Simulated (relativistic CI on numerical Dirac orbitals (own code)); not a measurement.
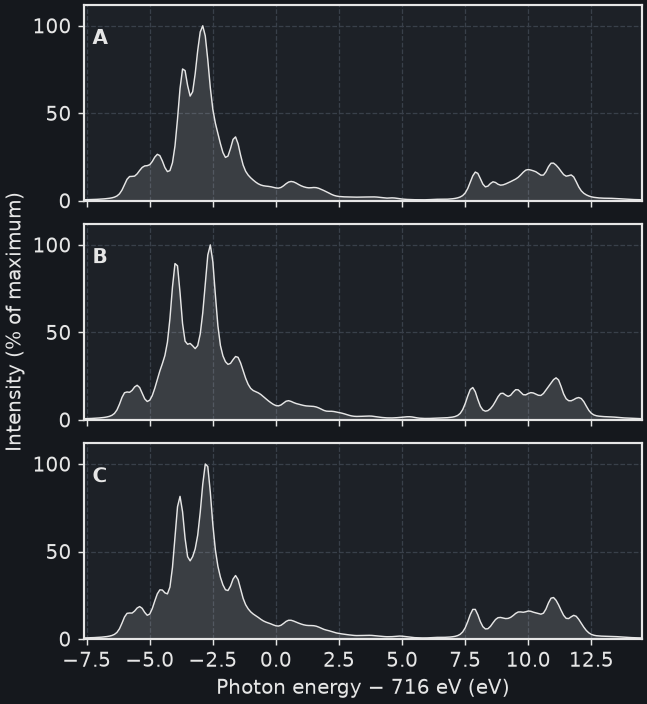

L₂,₃ X-ray absorption of Fe IV (Fe³⁺), [Ar] 3d⁵, in 3 environments. Multiplet model: relativistic Dirac–Coulomb–Breit theory, one configuration a step, Slater integrals scaled by 0.8, 10 K, Voigt broadening (Lorentzian 0.24 eV, Gaussian 0.3 eV full widths), computed with a radial Dirac CI code.

(1) a field of D4h symmetry with 10Dq = 11,200, Ds = 2,360, Dt = −220 cm⁻¹
(2) a field of D4h symmetry with 10Dq = 11,200, Ds = 1,710, Dt = −220 cm⁻¹
(3) a field of D4h symmetry with 10Dq = 11,200, Ds = 3,000, Dt = −220 cm⁻¹

Q: Match the spectra to the environments.

A: A is (2), maxima at 711.3 eV (27), 712.3 eV (75), 713.1 eV (100), 714.4 eV (36), 716.6 eV (11), 723.9 eV (16), 724.6 eV (11), 726.0 eV (18), 727.0 eV (22) and 727.7 eV (15); B is (3), maxima at 710.5 eV (20), 712.0 eV (89), 713.4 eV (100), 714.4 eV (36), 716.5 eV (11), 723.8 eV (18), 725.0 eV (15), 725.5 eV (17), 726.1 eV (16), 727.1 eV (24) and 728.0 eV (13); C is (1), maxima at 710.6 eV (19), 711.4 eV (28), 712.2 eV (82), 713.2 eV (100), 714.4 eV (36), 716.5 eV (11), 723.9 eV (17), 724.9 eV (12), 726.0 eV (16), 727.0 eV (24) and 727.8 eV (14) (heights in % of each maximum). The ground-state spin is S = 2.50 in all.

Known limits: free-ion energies, so absolute edge positions are off by a few eV from solids.
